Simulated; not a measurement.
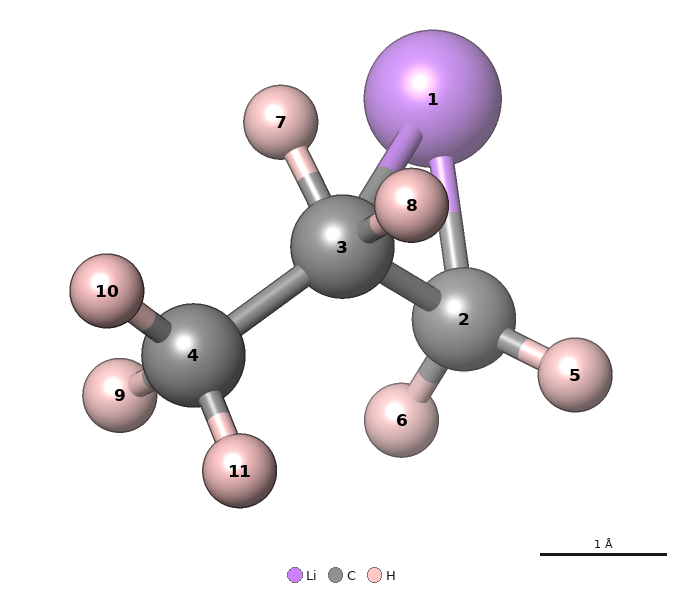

Orthographic view. Depth is shown by fading: the farther an atom, the more it takes the colour of the background. The computed structure is the end point of a PBE-D4/def2-SVP optimisation. No frequency run is at hand to confirm it as a minimum.

Write a Z-matrix (Å, degrees) in the order of the atom numbers, with these reference atoms: 2 to 1; 3 to 2, 1; 4 to 3, 2, 1; 5 to 2, 3, 4; 6 to 2, 5, 3; 7 to 3, 2, 5; 8 to 3, 7, 1; 9 to 4, 3, 8; 10 to 4, 9, 3; 11 to 4, 9, 10.

```
Li 
C    1   1.921
C    2   1.532   1    79.7
C    3   1.536   2   117.7   1   134.1
H    2   1.108   3   111.4   4   -97.2
H    2   1.115   5   107.5   3  -120.7
H    3   1.162   2   113.3   5   141.6
H    3   1.115   7   101.4   1   105.2
H    4   1.111   3   110.6   8   178.3
H    4   1.113   9   107.8   3   124.4
H    4   1.109   9   107.0  10   116.2
```

The calculation behind this (11 atoms in its input) took 35 s on 2 threads of AMD EPYC 7B13. The command was `dft run in.yaml --threads 2 --pin off --events-out ev --progress --plain --max-ram 4352MiB`. The host was shared with other jobs. The program was a development build.
